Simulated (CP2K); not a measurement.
## Electronic structure of TiTe in real space

```
CELL_PARAMETERS angstrom
-2.34095 -4.05464 0.00000
2.34095 1.35155 3.82275
-18.72758 10.81237 7.64550
ATOMIC_POSITIONS crystal
Ti 0.33333 0.66667 0.66667
Ti 0.66667 0.33333 0.33333
Ti 0.00000 0.00000 0.00000
Ti 0.66667 0.33333 0.83333
Ti 0.00000 0.00000 0.50000
Ti 0.33333 0.66667 0.16667
Te 0.66667 0.33333 0.95833
Te 0.00000 0.00000 0.62500
Te 0.33333 0.66667 0.29167
Te 0.33333 0.66667 0.79167
Te 0.66667 0.33333 0.45833
Te 0.00000 0.00000 0.12500
```

Space group F-43m; a generated structure, not necessarily the stable one; built by placing these elements on a known structure type; computed pressure about −4 GPa in this cell; spin-polarised.

Theory: CP2K 2026.2, CP2K Kohn-Sham DFT of a periodic cell, PBEsol, DFT+U, GTH-PBE with SR-DZVP basis.

Core electrons are replaced by pseudopotentials, and the valence fields are smoothed inside the atomic spheres.

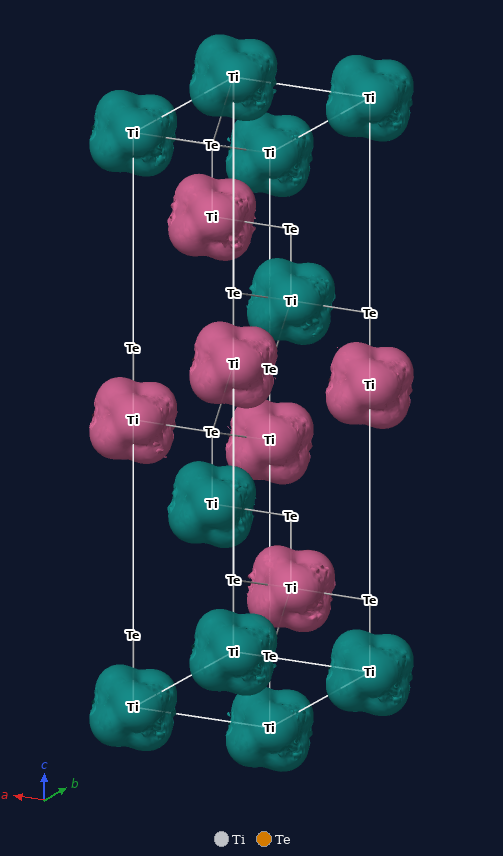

Figure 1. Isosurfaces of the spin density at +0.03 (teal) and −0.03 e/Å³ (pink), seen at an oblique angle. Sticks mark near contacts.

Q: Describe the spin distribution.

A: The spin density sits on Ti: +2.2 μB (×3) and −2.2 μB (×3) in one cell of 12 atoms, with smaller moments on Te (±0.13 μB): antiferromagnetic in this solution, which needn't be the ground state, with some nearest magnetic neighbours parallel and some opposed. The cell of the calculation (4 atoms) carries 0.0 μB of net spin moment.

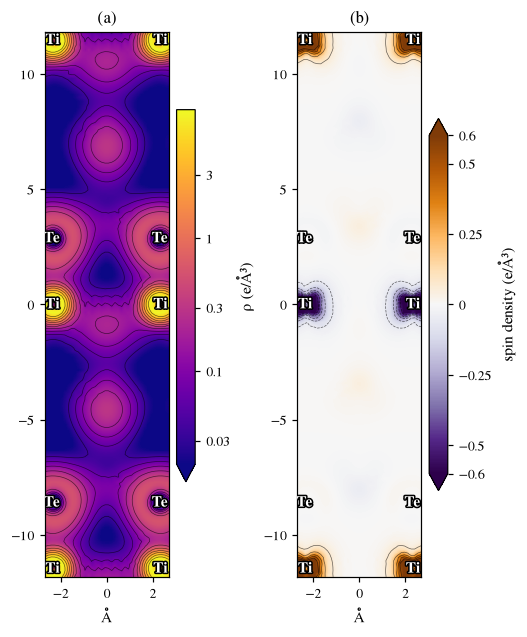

Figure 2. (a) valence pseudo-density; (b) spin density on the (100) plane of the cell of the magnetic structure.

Q: Interpret the plot.

A:
- The plane passes through Ti and Te nuclei.
- Ti–Te (2.87 Å): ρ at the midpoint is about 0.28 e/Å³, with its minimum of 0.24 e/Å³ about 1.3 Å from Ti.
- Between the atoms the lowest density in this plane is 0.01 e/Å³.

Timing: the PBEsol+U single point behind this (4 atoms in its input) took 3 min (wall time) on 2 threads of Arm Neoverse N1. Launch command: `OMP_NUM_THREADS=2 cp2k.psmp -i tite_scf.inp -o tite_scf.out`. The host was shared, so the time is rough.
